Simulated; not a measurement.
## TiC (Fm-3m): modes against uniaxial strain along [110]

Aim: how do the optical modes of TiC (Fm-3m) shift and split under this strain?

Method: DFT PBEsol, scalar-relativistic, plane waves, PAW; PAW set soft_1.

The database entry behind the starting cell differs from later determinations by our own check (0.1 to 0.3 % short, probably kX units), so it need not match the best structure at ambient conditions.

### Step 1. The starting structure

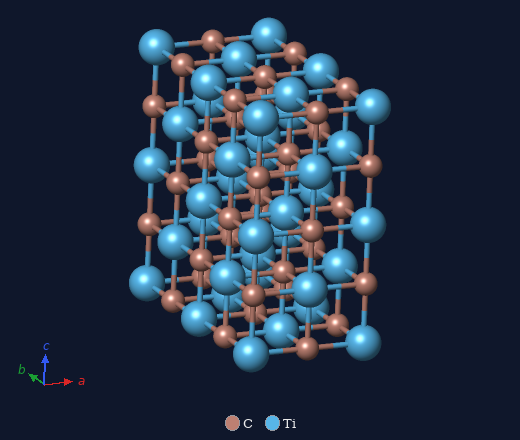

Start, viewed slightly off an axis; carbon pink, titanium blue. 1×2×2 cells are drawn. This picture shows the conventional cell, with its axes. Some periodic images of atoms are drawn too.

### Step 2. Relaxation

Harmonic phonons are second derivatives at a point where the forces vanish, and they are wanted at zero stress, so atoms and cell are relaxed first.

input.yaml reads:

```yaml
crystal:
  lattice:
    - [0.0, 2.1593, 2.1593]
    - [2.1593, 0.0, 2.1593]
    - [2.1593, 2.1593, 0.0]
  atoms:
    - { symbol: C, position: [0.5, 0.5, 0.5] }
    - { symbol: Ti, position: [0.0, 0.0, 0.0] }
kpoints:
  mp_grid: { grid: [16, 16, 16] }
hamiltonian:
  xc: pbesol
  pseudopotentials: { kind: paw, paw: { folder: soft_1 }, xc_functional: pbe }
scf:
  occupations: { method: gaussian, width: 0.1 }
output:
  forces: true
  stress: true
  eigenvalues: true
  write_density: true
  write_potential: true
  elf: true
  volumetric_format: npy
relax:
  adjacent_minimum: "off"
  f_tol: 0.005
  max_steps: 80
  cell: { stress_tol: 0.05 }
```

Run with:

```bash
dft run input.yaml --threads 4 --pin off --max-ram 10240MiB --backend cpu --events-out ev --progress --plain --runs-dir out
```

Numbers of over 12 decimals in the logs are rounded to 6 here.

What it wrote:

```text
Engine: dft, x86_64-unknown-linux-gnu
Pseudopotentials: kind: paw
Pseudopotential: C, paw, valence charge 4, recommended cutoff 420 eV (normal), soft_1/C.paw
Pseudopotential: Ti, paw, valence charge 12, recommended cutoff 420 eV (normal), soft_1/Ti.paw
Functional definition: PBEsol
  exchange = pbesol_x
  correlation = pbesol_c
Crystal: 2 atoms, lattice volume = 20.136 Å³
Basis set: ecut = 420 eV, 411 PW (Γ), exchange–correlation on 48×48×48 points (8 copies of the dense FFT grid, shifted against one another)
Bands: 12, of which v1, the nominal top of the filled ones, is band 8 counted from 1 (7 counted from 0)
Symmetry: 48 space group operations
Space group: Fm-3m (ITA 225), of the structure as read, at distance tolerance 2.7e-5 Å
k-points: 145 of 4096
Non-local potential: C, projectors of the file, l = 0: 2, l = 1: 2, l = 2: 1
Non-local potential: Ti, projectors of the file, l = 0: 3, l = 1: 2, l = 2: 3, l = 3: 1
PAW form: soft (Blöchl's): semilocal exchange-correlation on the pseudo side does not see the compensation charge
PAW frozen core: C, regenerated for the run's functional, and the local potential with it (the file was generated under x = pbe(κ = 0.804, μ = 0.219515), c = pbe(β = 0.066725))
PAW frozen core: Ti, regenerated for the run's functional, and the local potential with it (the file was generated under x = pbe(κ = 0.804, μ = 0.219515), c = pbe(β = 0.066725))
PAW one-centre angular grid: C, 110 points (default); XC on 64 Gauss nodes
PAW one-centre angular grid: Ti, 590 points (default); XC on 64 Gauss nodes
Initial density: superposition of atomic densities (chi_scale 0.1, normalization cell, long waves kept (reshape's long-wave potential 0.00 eV rms))
Initial wavefunctions: pseudopotential atomic-orbital guess
Functional: x = pbesol(κ = 0.804, μ = 0.123457), c = pbesol(β = 0.046)
SCF iter   1: F=—  HF=-2723.399516 eV  |F-HF|=—  |Δ(HF+E_count)|=         —  Δρ=1.37e-1  dr2=4.91e0  ethr=3.10e-3  ⟨swp⟩=4.3  Hψ=8551  notcnv=0
preconditioner: auto → none  [insulator: Δε(μ)=0.124 eV  Ē_g=9.081 eV  σ=0.100 eV  W_gap=0.57  n_scr=8 (ndim 8)  ℏωp=23.4 eV  f_vac=0.000  D(μ)=0.23/eV (n_scr^D=0)  ε∞_Penn≈7.6]
SCF iter   2: F=—  HF=-2722.548306 eV  |F-HF|=—  |Δ(HF+E_count)|=   8.51e-1  Δρ=5.13e-2  dr2=6.85e-1  ethr=3.10e-3  ⟨swp⟩=2.6  Hψ=3903  notcnv=0  defer=1
SCF iter   3: F=—  HF=-2722.420997 eV  |F-HF|=—  |Δ(HF+E_count)|=   1.27e-1  Δρ=5.91e-3  dr2=3.47e-3  ethr=3.10e-3  ⟨swp⟩=2.4  Hψ=2930  notcnv=0  defer=1
SCF iter   4: F=—  HF=-2722.420157 eV  |F-HF|=—  |Δ(HF+E_count)|=   8.40e-4  Δρ=1.43e-3  dr2=1.33e-4  ethr=2.17e-5  ⟨swp⟩=2.7  Hψ=4015  notcnv=0  defer=1
SCF iter   5: F=—  HF=-2722.420202 eV  |F-HF|=—  |Δ(HF+E_count)|=   4.46e-5  Δρ=2.98e-4  dr2=1.27e-5  ethr=8.33e-7  ⟨swp⟩=1.2  Hψ=1931  notcnv=0  defer=1
SCF iter   6: F=—  HF=-2722.420200 eV  |F-HF|=—  |Δ(HF+E_count)|=   1.55e-6  Δρ=2.31e-5  dr2=4.02e-8  ethr=6.25e-10  ⟨swp⟩=6.0  Hψ=9799  notcnv=0
SCF iter   7: F=-2722.420200 eV  HF=-2722.420200 eV  |F-HF|=1.12e-10  |Δ(HF+E_count)|=  1.95e-10  Δρ=1.48e-6  dr2=2.14e-10  ethr=2.51e-10  ⟨swp⟩=4.9  Hψ=8574  notcnv=0
SCF 1 converged in 7 iterations: F = -2722.420200 eV  dr2 = 2.14e-10
  greatest PAW one-centre occupation: 0.998 electrons in one spin orbital (limit 2), on the Ti atom at site 1 (counted from 0), in its partial waves of l = 0
relax step   1: F+E_penalty+E_count = -2722.42020021 eV  Δ(F+E_penalty+E_count) = +0.000e0 eV  max|allowed force component| = 2.340e-29 eV/Å  Δτ_max = 0.0000 Å  P = -4.622 GPa  Ω = 20.136 Å³  (7 SCF iters, dr2 threshold 1.00e-7 eV, accepted)
Crystal: 2 atoms, lattice volume = 19.821 Å³
Basis set: ecut = 420 eV, 387 PW (Γ), exchange–correlation on 48×48×48 points (8 copies of the dense FFT grid, shifted against one another)
Initial density: handed on by an earlier stage of this run
Initial wavefunctions: those handed on with the density
iter 1 solved again at ethr=2.26e-5 eV; its pass at ethr=3.10e-3 eV (dr2=3.61e-3 eV) is discarded
SCF iter   1: F=—  HF=-2722.426364 eV  |F-HF|=—  |Δ(HF+E_count)|=         —  Δρ=3.54e-3  dr2=3.26e-3  ethr=2.26e-5  ⟨swp⟩=1.0  Hψ=10623  notcnv=0
preconditioner: auto → none  [metal: Δε(μ)=0.013 eV  Ē_g=8.070 eV  σ=0.100 eV  W_gap=0.08  n_scr=8 (ndim 8)  ℏωp=23.6 eV  f_vac=0.000  D(μ)=0.40/eV (n_scr^D=0)]
SCF iter   2: F=—  HF=-2722.425847 eV  |F-HF|=—  |Δ(HF+E_count)|=   5.17e-4  Δρ=1.30e-3  dr2=4.59e-4  ethr=2.04e-5  ⟨swp⟩=1.8  Hψ=1910  notcnv=0
SCF iter   3: F=—  HF=-2722.425763 eV  |F-HF|=—  |Δ(HF+E_count)|=   8.41e-5  Δρ=1.26e-4  dr2=3.16e-6  ethr=2.87e-6  ⟨swp⟩=2.0  Hψ=2010  notcnv=0
SCF iter   4: F=—  HF=-2722.425762 eV  |F-HF|=—  |Δ(HF+E_count)|=   1.11e-6  Δρ=2.84e-5  dr2=5.84e-8  ethr=1.98e-8  ⟨swp⟩=2.1  Hψ=2193  notcnv=0
iter 5 did not close the SCF: its close was put off for the readings that it lacked (scf_convergence_deferred on its scf_iter line)
SCF iter   5: F=-2722.425762 eV  HF=-2722.425762 eV  |F-HF|=6.32e-11  |Δ(HF+E_count)|=   3.65e-8  Δρ=1.81e-6  dr2=3.03e-10  ethr=3.65e-10  ⟨swp⟩=2.6  Hψ=2679  notcnv=0
SCF iter   6: F=-2722.425762 eV  HF=-2722.425762 eV  |F-HF|=7.28e-12  |Δ(HF+E_count)|=  2.68e-11  Δρ=2.09e-7  dr2=9.17e-12  ethr=1.89e-12  ⟨swp⟩=3.8  Hψ=7049  notcnv=0
SCF 2 converged in 6 iterations: F = -2722.425762 eV  dr2 = 9.17e-12
relax step   2: F+E_penalty+E_count = -2722.42576197 eV  Δ(F+E_penalty+E_count) = -5.562e-3 eV  max|allowed force component| = 2.728e-30 eV/Å  Δτ_max = 0.0000 Å  P = -0.557 GPa  Ω = 19.821 Å³  energy of the carried Pulay correction = +4.247e-4 eV  (6 SCF iters, dr2 threshold 2.00e-7 eV, accepted)
Crystal: 2 atoms, lattice volume = 19.779 Å³
iter 1 solved again at ethr=4.14e-7 eV; its pass at ethr=3.10e-3 eV (dr2=6.62e-5 eV) is discarded
SCF iter   1: F=—  HF=-2722.425902 eV  |F-HF|=—  |Δ(HF+E_count)|=         —  Δρ=4.83e-4  dr2=6.05e-5  ethr=4.14e-7  ⟨swp⟩=1.0  Hψ=10031  notcnv=0
preconditioner: auto → none  [metal: Δε(μ)=0.013 eV  Ē_g=8.066 eV  σ=0.100 eV  W_gap=0.07  n_scr=8 (ndim 8)  ℏωp=23.6 eV  f_vac=0.000  D(μ)=0.39/eV (n_scr^D=0)]
SCF iter   2: F=—  HF=-2722.425893 eV  |F-HF|=—  |Δ(HF+E_count)|=   9.25e-6  Δρ=1.78e-4  dr2=8.58e-6  ethr=3.78e-7  ⟨swp⟩=1.8  Hψ=1915  notcnv=0
iter 3 did not close the SCF: its close was put off for the readings that it lacked (scf_convergence_deferred on its scf_iter line)
SCF iter   3: F=-2722.425891 eV  HF=-2722.425891 eV  |F-HF|=3.60e-8  |Δ(HF+E_count)|=   1.54e-6  Δρ=1.71e-5  dr2=5.84e-8  ethr=5.36e-8  ⟨swp⟩=2.0  Hψ=2013  notcnv=0
iter 4 did not close the SCF: its close was put off for the readings that it lacked (scf_convergence_deferred on its scf_iter line)
SCF iter   4: F=-2722.425891 eV  HF=-2722.425891 eV  |F-HF|=4.80e-10  |Δ(HF+E_count)|=  4.85e-10  Δρ=3.85e-6  dr2=1.08e-9  ethr=3.65e-10  ⟨swp⟩=2.1  Hψ=2185  notcnv=0
iter 5 did not close the SCF: its close was put off for the readings that it lacked (scf_convergence_deferred on its scf_iter line)
SCF iter   5: F=-2722.425891 eV  HF=-2722.425891 eV  |F-HF|=1.36e-12  |Δ(HF+E_count)|=  6.65e-10  Δρ=2.49e-7  dr2=5.82e-12  ethr=6.74e-12  ⟨swp⟩=2.6  Hψ=2652  notcnv=0
SCF iter   6: F=-2722.425891 eV  HF=-2722.425891 eV  |F-HF|=4.55e-13  |Δ(HF+E_count)|=  9.09e-13  Δρ=2.85e-8  dr2=1.81e-13  ethr=1.00e-12  ⟨swp⟩=3.5  Hψ=6252  notcnv=0
SCF 3 converged in 6 iterations: F = -2722.425891 eV  dr2 = 1.81e-13
relax step   3: F+E_penalty+E_count = -2722.42589142 eV  Δ(F+E_penalty+E_count) = -1.295e-4 eV  max|allowed force component| = 2.761e-30 eV/Å  Δτ_max = 0.0000 Å  P = +0.015 GPa  Ω = 19.779 Å³  energy of the carried Pulay correction = +4.824e-4 eV  (6 SCF iters, dr2 threshold 2.00e-7 eV, accepted)
Initial wavefunctions: pseudopotential atomic-orbital guess (no wavefunctions were taken with the density)
iter 1 solved again at ethr=1.01e-9 eV; its pass at ethr=3.10e-3 eV (dr2=1.62e-7 eV) is discarded
SCF iter   1: F=—  HF=-2722.425431 eV  |F-HF|=—  |Δ(HF+E_count)|=         —  Δρ=4.94e-5  dr2=7.04e-8  ethr=1.01e-9  ⟨swp⟩=3.0  Hψ=13539  notcnv=0
preconditioner: auto → none  [metal: Δε(μ)=0.012 eV  Ē_g=8.063 eV  σ=0.100 eV  W_gap=0.07  n_scr=8 (ndim 8)  ℏωp=23.6 eV  f_vac=0.000  D(μ)=0.39/eV (n_scr^D=0)]
SCF iter   2: F=—  HF=-2722.425431 eV  |F-HF|=—  |Δ(HF+E_count)|=   4.55e-7  Δρ=2.45e-5  dr2=1.43e-8  ethr=4.40e-10  ⟨swp⟩=2.6  Hψ=2364  notcnv=0
SCF iter   3: F=—  HF=-2722.425431 eV  |F-HF|=—  |Δ(HF+E_count)|=   3.08e-8  Δρ=1.41e-6  dr2=7.36e-11  ethr=8.95e-11  ⟨swp⟩=2.5  Hψ=2588  notcnv=0
iter 4 did not close the SCF: its close was put off for the readings that it lacked (scf_convergence_deferred on its scf_iter line)
SCF iter   4: F=-2722.425431 eV  HF=-2722.425431 eV  |F-HF|=2.27e-12  |Δ(HF+E_count)|=  1.05e-10  Δρ=1.53e-7  dr2=2.87e-12  ethr=1.00e-12  ⟨swp⟩=2.0  Hψ=2582  notcnv=0
iter 5 did not close the SCF: its close was put off for the readings that it lacked (scf_convergence_deferred on its scf_iter line)
SCF iter   5: F=-2722.425431 eV  HF=-2722.425431 eV  |F-HF|=1.36e-12  |Δ(HF+E_count)|=    0.00e0  Δρ=3.75e-8  dr2=1.49e-13  ethr=1.00e-12  ⟨swp⟩=1.0  Hψ=1740  notcnv=0
iter 6 did not close the SCF: its close was put off for the readings that it lacked (scf_convergence_deferred on its scf_iter line)
SCF iter   6: F=-2722.425431 eV  HF=-2722.425431 eV  |F-HF|=4.55e-13  |Δ(HF+E_count)|=  9.09e-13  Δρ=7.68e-9  dr2=1.02e-14  ethr=1.00e-12  ⟨swp⟩=1.0  Hψ=1740  notcnv=0
iter 7 did not close the SCF: its close was put off for the readings that it lacked (scf_convergence_deferred on its scf_iter line)
SCF iter   7: F=-2722.425431 eV  HF=-2722.425431 eV  |F-HF|=1.36e-12  |Δ(HF+E_count)|=  9.09e-13  Δρ=9.20e-10  dr2=9.53e-17  ethr=1.00e-12  ⟨swp⟩=1.0  Hψ=1740  notcnv=0
SCF iter   8: F=-2722.425431 eV  HF=-2722.425431 eV  |F-HF|=0.00e0  |Δ(HF+E_count)|=  9.09e-13  Δρ=2.64e-10  dr2=1.67e-17  ethr=1.00e-12  ⟨swp⟩=1.8  Hψ=4262  notcnv=0
SCF 4 converged in 8 iterations: F = -2722.425431 eV  dr2 = 1.67e-17
relax step   4: F+E_penalty+E_count = -2722.42543116 eV  Δ(F+E_penalty+E_count) = +4.603e-4 eV  max|allowed force component| = 3.681e-30 eV/Å  Δτ_max = 0.0000 Å  P = -0.010 GPa  Ω = 19.779 Å³  stress off target by 1.01e-2 GPa  SCF on the basis re-selected at this cell (its energy is not comparable with the rows above)  (8 SCF iters)
basis re-selected at this cell: Δ(F+E_penalty+E_count) = +4.603e-4 eV, ΔP = -0.025 GPa vs the last step (what re-selecting the basis moved, of the pressure what is left beyond the Pulay correction that the steps carried, after the strain that the cell walked since its last selection, with what the two solves' SCF thresholds leave and, on support functions, any second-order correction that the steps lacked; it is no m [...]
SCF converged after 8 iterations
Free energy (F): -2722.425431 eV
Harris-Foulkes:  -2722.425431 eV  (|F-HF|=0.00e0)
Internal energy: -2722.423483 eV  (E = F + TS)
E sigma→0 (E₀):  -2722.424457 eV
Entropy (-TS):   -0.001948 eV (-0.974 meV/atom)
Fermi energy:    14.966068 eV
--- Per-component energies (eV) ---
  E_band       = -104.838176
  E_kinetic    = 367.205407
  E_local      = -813.407219  (includes V_loc(G=0)·N_el)
  E_nonlocal   = 84.510928
  E_hartree    = 320.811056
  E_xc         = -163.753384
  E_vxc        = -205.216395  (∫ρ·V_xc dr)
  E_paw        = -1112.189993  (= ΣΔE_a)
  E_vpaw       = -179.552946  (= ΣTr[D̂ρ^β])
  E_aug_tail   = -0.000063  (compensation charges beyond the density's cutoff)
  E_ewald      = -1405.760701
  E_core_change = 0.160485  (= ΣΔE_core)
  E_smearing   = -0.001948  (= −TS)
  E_closure    = 0.000000  (closes the sum)
  Σ components = -2722.425431   (vs F -2722.425431, Δ=0.00e0)
--- Forces (eV/Å), atoms counted from 1 ---
  atom   1  C      0.00000000    -0.00000000    -0.00000000
  atom   2  Ti    -0.00000000     0.00000000     0.00000000
  max |Σ_I F_I| component: 6.31e-30 eV/Å
--- Stress (GPa, compression-positive) ---
       -0.010100      -0.000000      -0.000000
       -0.000000      -0.010100      -0.000000
       -0.000000       0.000000      -0.010100
  P = ⅓ Tr σ = -0.0101 GPa (-0.101 kbar)
--- Band table (eV; the first three rows and the last of 145) ---
  k-point 0: bands = [... 4 lower, 2.4835, 15.6539, 15.6539, 15.6539, 16.7167, 16.7167, 16.7167, 16.7731]
  k-point 1: bands = [... 4 lower, 2.5758, 15.2052, 15.4593, 15.4593, 16.0332, 16.0332, 16.9603, 17.7870]
  k-point 2: bands = [... 4 lower, 2.8466, 14.3128, 14.6834, 14.6834, 16.1017, 16.1017, 17.3018, 18.8878]
  k-point 144: bands = [... 4 lower, 5.4413, 11.7587, 11.7587, 12.2055, 17.8660, 17.8660, 18.6529, 20.3856]
--- Relaxed structure (3 steps of the walk, 3 accepted, 1 SCFs on fresh bases) ---
  F+E_penalty+E_count = -2722.42543116 eV   max|allowed force component| = 3.681e-30 eV/Å   (the final SCF, on the basis selected at the relaxed cell)
  cell:  # Å, volume = 19.7789 Å³
    - [0, 2.146466, 2.146466]
    - [2.146466, 0, 2.146466]
    - [2.146466, 2.146466, 0]
  atoms:
    - { symbol: C, position: [0.5, 0.5, 0.5] }
    - { symbol: Ti, position: [0, 0, 0] }
```

The job ended after 4.2 s (4 threads of Intel Xeon at 2.70GHz, shared host; peak memory 0.39 GiB; 13 s of CPU time).

The steps of the relaxation:

```csv
step,energy less that of the first step (eV),largest force component (eV/Å),pressure (GPa),volume (Å³)
1,0.0000,0.0000,-4.62,20.14
2,-0.0056,0.0000,-0.56,19.82
3,-0.0057,0.0000,0.02,19.78
4*,-0.0052,0.0000,-0.01,19.78
```

Relaxation steps marked * repeat the geometry before them on a plane-wave basis chosen anew for their cell, so energy and pressure can jump there.

Forces are held to the 48 operations that the run works with; a distortion that breaks them can't arise in this run.

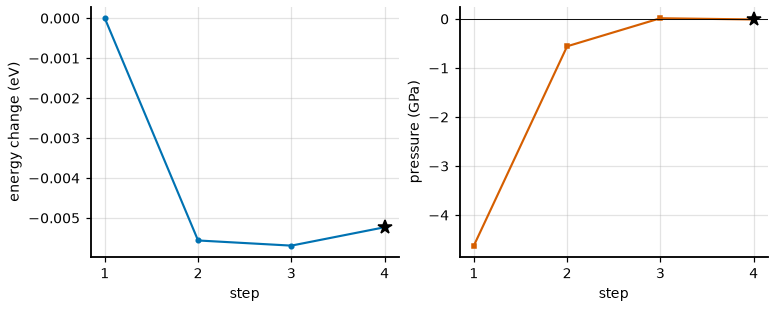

Energy and pressure along the relaxation. Stars mark steps on a basis chosen anew.

```
conventional cell, symmetrised  before  after  change
                         a (Å)   4.319  4.293  -0.6 %
                         b (Å)   4.319  4.293  -0.6 %
                         c (Å)   4.319  4.293  -0.6 %
              volume (Å³/atom)   10.07   9.89  -1.8 %
```

Final coordinates:

```
C Ti
1.0
     0.00000    2.14647    2.14647
     2.14647    0.00000    2.14647
     2.14647    2.14647    0.00000
C Ti
1 1
Direct
  0.50000 0.50000 0.50000
  0.00000 0.00000 0.00000
```

This step gave:

| Item | Value |
| --- | --- |
| pressure | -0.01010 GPa |
| volume per atom | 9.889 Å³ |
| gap on the k-mesh | 0 eV |

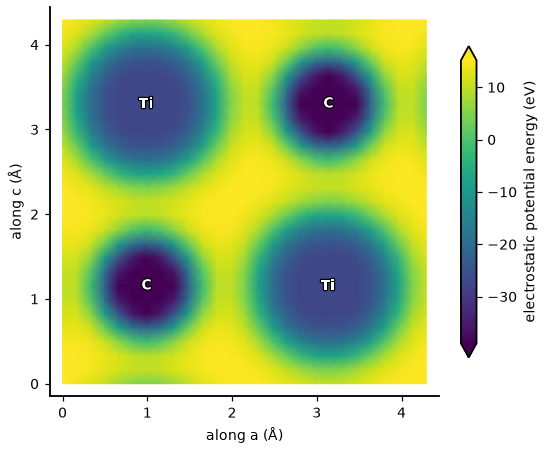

Electrostatic potential energy in the ac plane of the conventional cell at fractional y = 0.000, with atoms of C and Ti within 0.2 Å of it. With pseudopotentials it is smooth inside the atoms' cores, unlike the true potential. The map starts off the cell's origin, so that atoms lie inside it.

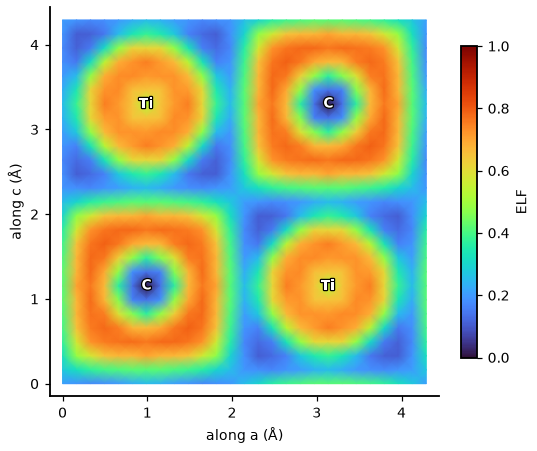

ELF in the ac plane of the conventional cell at fractional y = 0.000, with atoms of C and Ti within 0.2 Å of it. It is the smooth field of the valence electrons, not physical close to the nuclei. The map starts off the cell's origin, so that atoms lie inside it.

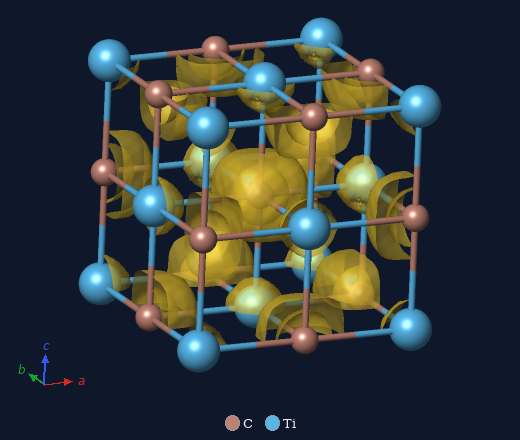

Surface of ELF = 0.71.

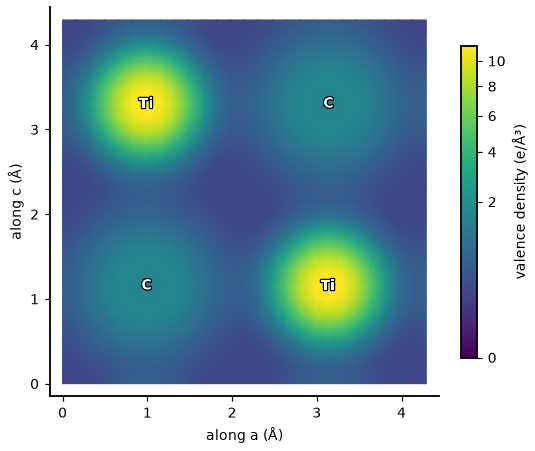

Valence density in the ac plane of the conventional cell at fractional y = 0.000, with atoms of C and Ti within 0.2 Å of it. It is the smooth field of the valence electrons, not physical close to the nuclei. The map starts off the cell's origin, so that atoms lie inside it. The colour scale is stretched toward low values.

In this step the volume went from 10.07 to 9.89 Å³/atom.

### Step 3. Tight relaxation

Phonons need small forces and stress, so the relaxation is finished with tight tolerances on 16×16×16 k points.

input.yaml, the sections that differ from step 2:

```yaml
crystal:
  lattice:
    - [0.0, 2.1464662863, 2.1464662863]
    - [2.1464662863, 0.0, 2.1464662863]
    - [2.1464662863, 2.1464662863, 0.0]
  atoms:
    - { symbol: C, position: [0.5, 0.5, 0.5] }
    - { symbol: Ti, position: [0.0, 0.0, 0.0] }
scf:
  occupations: { method: methfessel_paxton, width: 0.2 }
output:
  forces: true
  stress: true
  eigenvalues: true
relax:
  adjacent_minimum: "off"
  f_tol: 0.001
  max_steps: 60
  cell: { stress_tol: 0.01 }
# kpoints, hamiltonian: as in step 2
```

What it wrote:

```text
[...]
Crystal: 2 atoms, lattice volume = 19.779 Å³
Basis set: ecut = 420 eV, 387 PW (Γ), exchange–correlation on 48×48×48 points (8 copies of the dense FFT grid, shifted against one another)
Bands: 12, of which v1, the nominal top of the filled ones, is band 8 counted from 1 (7 counted from 0)
Symmetry: 48 space group operations
[...]
k-points: 145 of 4096
[...]
k-point 144: bands = [... 4 lower, 5.4421, 11.7593, 11.7593, 12.2062, 17.8665, 17.8665, 18.6532, 20.3861]
--- Relaxed structure (2 steps of the walk, 2 accepted, 2 SCFs on fresh bases) ---
[...]
cell:  # Å, volume = 19.7783 Å³
    - [0, 2.146443, 2.146443]
    - [2.146443, 0.0, 2.146443]
    - [2.146443, 2.146443, 0]
  atoms:
    - { symbol: C, position: [0.5, 0.5, 0.5] }
    - { symbol: Ti, position: [0, 0, 0] }
[key lines of the parts left out:]
SCF converged after 3 iterations
Free energy (F): -2722.424797 eV
Fermi energy:    14.968978 eV
P = ⅓ Tr σ = -0.0015 GPa (-0.015 kbar)
```

It took 3.5 s on 4 threads; peak memory 0.38 GiB; 11 s of CPU time.

Little changed from the start: no atom moved by 0.005 Å and no cell edge by 0.1 %.

This step gave:

| Property | Result |
| --- | --- |
| pressure | -0.001472 GPa |

The forces vanish by symmetry and the pressure is -0.001 GPa, within the tolerances set. The cell now holds 9.89 Å³/atom.

(Part 1 of 3 ends here.)

[Logs are printed without paths, hosts, clocks, repeated set-up lines and the standing remarks that a program may print on its own settings, such as how far it seeks lower states.]

[Hosts, paths, dates, database ids (printed as entryN), source tags and the programs' standing remarks are cut or masked in the printed files.]
